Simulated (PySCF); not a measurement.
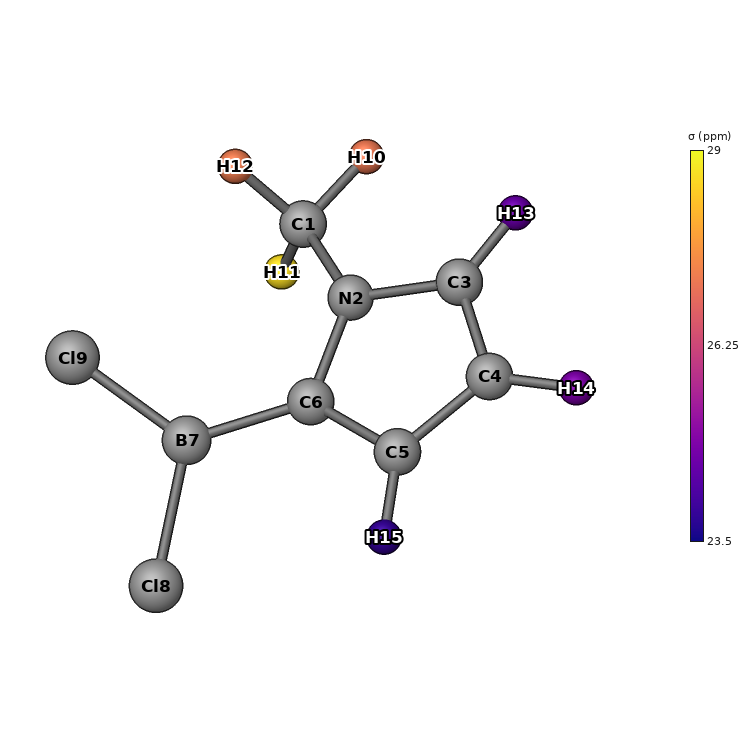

Atoms are coloured by their isotropic NMR shieldings (H only, the others grey). Geometry: a frame of a GFN2-xTB molecular-dynamics simulation, not a minimum. Method: GIAO PBE0/pcSseg-1 NMR shielding, non-relativistic, gas phase (PySCF 2.14.0).

List the isotropic NMR shieldings of the H atoms.

```json
{"atom": "H10", "σ (ppm)": "27.16"}
{"atom": "H11", "σ (ppm)": "28.65"}
{"atom": "H12", "σ (ppm)": "27.22"}
{"atom": "H13", "σ (ppm)": "24.58"}
{"atom": "H14", "σ (ppm)": "24.87"}
{"atom": "H15", "σ (ppm)": "23.92"}
```

Time and hardware: the PBE0/pcSseg-1 NMR shielding run behind this (15 atoms in its input) needed 94 s on one thread (processor not recorded).
